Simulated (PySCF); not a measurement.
**NMR shielding calculation of C₈H₁₂**

C₈H₁₂, computed with GIAO BHandHLYP/pcSseg-1 NMR shielding, non-relativistic, IEF-PCM benzene (PySCF 2.14.0).

The geometry comes from this level: GFN2-xTB. Figures and captions count atoms from 1; the log counts them from 0 in places.

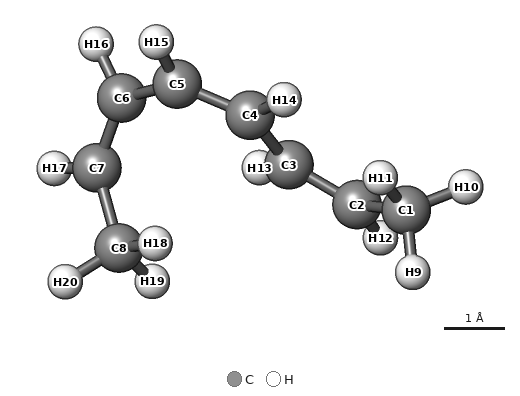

**Figure 1.** The structure as given in the input (ball-and-stick view, seen at a tilt; atoms are numbered from 1 in the order of the input). Bond lengths as drawn: C–C 1.33 to 1.49 Å and C–H 1.08 to 1.09 Å.

**Input**
```
{"job": {"xc": "BHandHLYP", "basis": "pcSseg-1", "solvent": "benzene", "kind": "nmr", "pop": false}, "charge": 0, "multiplicity": 1}
C      2.907541    -0.251914     1.310169
C      1.797749    -1.022723     0.677708
C      0.806718    -0.543567    -0.077421
C      0.630679     0.826913    -0.495101
C     -0.460072     1.299425    -1.113706
C     -1.692484     0.575668    -1.395080
C     -2.441129    -0.109546    -0.534315
C     -2.203467    -0.253662     0.931445
H      2.892504    -0.401965     2.390223
H      3.868125    -0.616722     0.944274
H      2.837514     0.812386     1.109405
H      1.821805    -2.085891     0.883868
H      0.058116    -1.232079    -0.446396
H      1.465481     1.498573    -0.346594
H     -0.444310     2.316683    -1.490251
H     -2.040416     0.674589    -2.418273
H     -3.346534    -0.582404    -0.895312
H     -1.366111     0.355579     1.258839
H     -1.997884    -1.293588     1.185901
H     -3.098972     0.044922     1.477142
```

The first line tells a small driver script what to run in PySCF; the rest is the geometry in Å.

Launch command:
```bash
OMP_NUM_THREADS=1 python <driver script> task.json out
```

**Output**
```
coarse grid: 16128 points
cycle   1  E = -311.6921608143  dE =  1.220e+00  |g| = 3.455e-01  |ddm| = 3.964e+00
cycle   2  E = -311.7216765912  dE = -2.952e-02  |g| = 1.936e-01  |ddm| = 6.046e-01
cycle   3  E = -311.7311093843  dE = -9.433e-03  |g| = 4.969e-02  |ddm| = 2.162e-01
cycle   4  E = -311.7317265884  dE = -6.172e-04  |g| = 1.904e-02  |ddm| = 6.588e-02
cycle   5  E = -311.7318131087  dE = -8.652e-05  |g| = 3.441e-03  |ddm| = 1.683e-02
cycle   6  E = -311.7318166613  dE = -3.553e-06  |g| = 5.761e-04  |ddm| = 3.740e-03
final grid: 154128 points
cycle   7  E = -311.7773964586  dE = -2.581e-05  |g| = 3.547e-03  |ddm| = 2.541e-02
cycle   8  E = -311.7773980221  dE = -1.564e-06  |g| = 2.639e-03  |ddm| = 5.745e-03
cycle   9  E = -311.7773998170  dE = -1.795e-06  |g| = 1.591e-04  |ddm| = 2.179e-03
cycle  10  E = -311.7773998226  dE = -5.582e-09  |g| = 1.023e-04  |ddm| = 2.899e-04
cycle  11  E = -311.7773998253  dE = -2.693e-09  |g| = 3.001e-05  |ddm| = 1.149e-04
cycle  12  E = -311.7773998255  dE = -2.417e-10  |g| = 5.218e-06  |ddm| = 3.433e-05
```

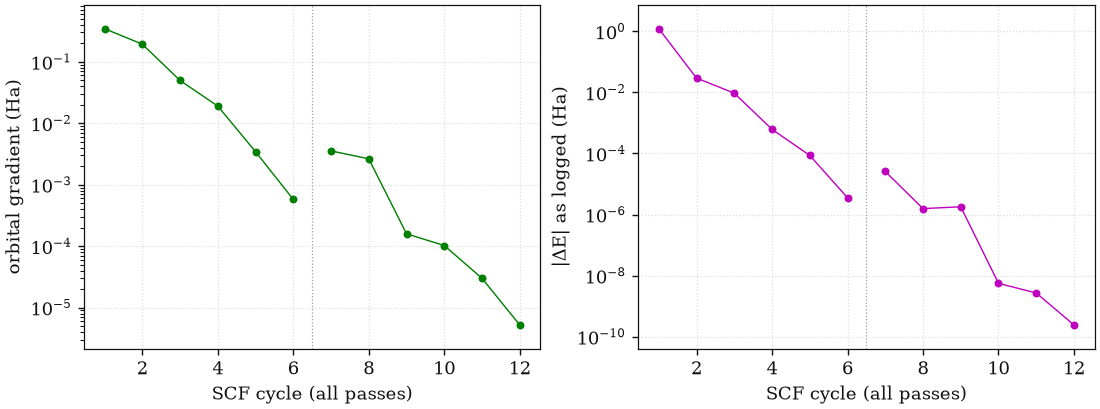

**Figure 2.** Convergence of the self-consistent field: orbital gradient and size of the energy change against the SCF cycle. The dotted line marks the change from a coarse to the final integration grid. The first 6 cycles use a coarse grid, the final grid takes over at cycle 7, and the field converges after 12 cycles in all.

```
converged SCF energy = -311.7773998255

GIAO shielding tensors (ppm)
atom      isotropic    diamagn.    paramagn.     s11        s22        s33       span
  0 C      170.222     246.719     -76.497    153.203    173.936    183.527     30.324
  1 C       49.069     256.625    -207.557    -65.833     52.462    160.576    226.409
  2 C       51.206     258.183    -206.977    -65.012     58.299    160.331    225.343
  3 C       52.594     257.455    -204.861    -60.986     52.847    165.921    226.907
  4 C       50.712     255.318    -204.606    -60.441     61.310    151.266    211.708
  5 C       52.322     256.329    -204.007    -62.280     69.404    149.842    212.122
  6 C       46.548     256.570    -210.021    -67.500     46.571    160.573    228.073
  7 C      168.053     249.509     -81.456    151.675    169.716    182.768     31.093
  8 H       30.059      28.249       1.810     26.095     27.771     36.311     10.215
  9 H       30.064      26.949       3.115     26.106     27.350     36.735     10.629
 10 H       29.533      31.099      -1.567     24.732     30.330     33.537      8.805
 11 H       26.081      33.176      -7.095     23.412     25.454     29.378      5.966
 12 H       25.757      36.376     -10.619     22.137     24.116     31.018      8.880
 13 H       25.171      33.744      -8.574     21.830     23.809     29.873      8.043
 14 H       25.754      31.201      -5.447     23.138     25.705     28.418      5.280
 15 H       25.725      29.961      -4.237     23.287     25.616     28.271      4.985
 16 H       25.948      29.775      -3.827     23.498     26.287     28.057      4.559
 17 H       30.014      33.333      -3.319     25.774     30.565     33.702      7.928
 18 H       30.309      31.847      -1.538     26.765     28.469     35.692      8.926
 19 H       30.224      28.550       1.674     25.883     27.587     37.202     11.319
```

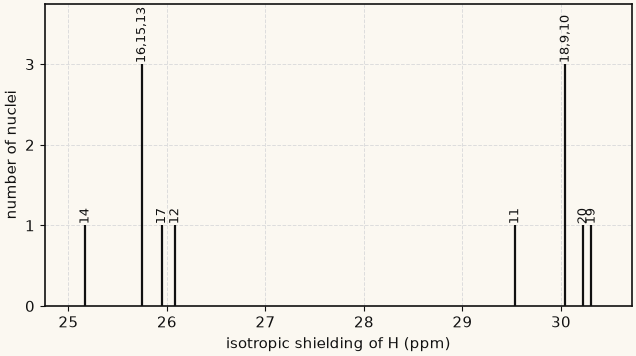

**Figure 3.** Isotropic shieldings of the hydrogen nuclei in this fixed geometry, labelled by atom number; shielding grows to the right, so chemical shift grows to the left. The least shielded is H14 (25.2 ppm), the most shielded H19 (30.3 ppm).

**Summary**

- outcome: converged
- total energy: −311.777400 hartree
- HOMO: −6.91 eV
- LUMO: 0.25 eV
- dipole moment: 0.65 D
- isotropic shielding, C: 46.5 to 170.2 ppm
- isotropic shielding, H: 25.2 to 30.3 ppm
- hardware: 1 CPU thread, shared host
- wall time: 26 s
- peak memory: 1.1 GiB

Hardware: one thread of Arm Neoverse V1. The machine was shared with other jobs.
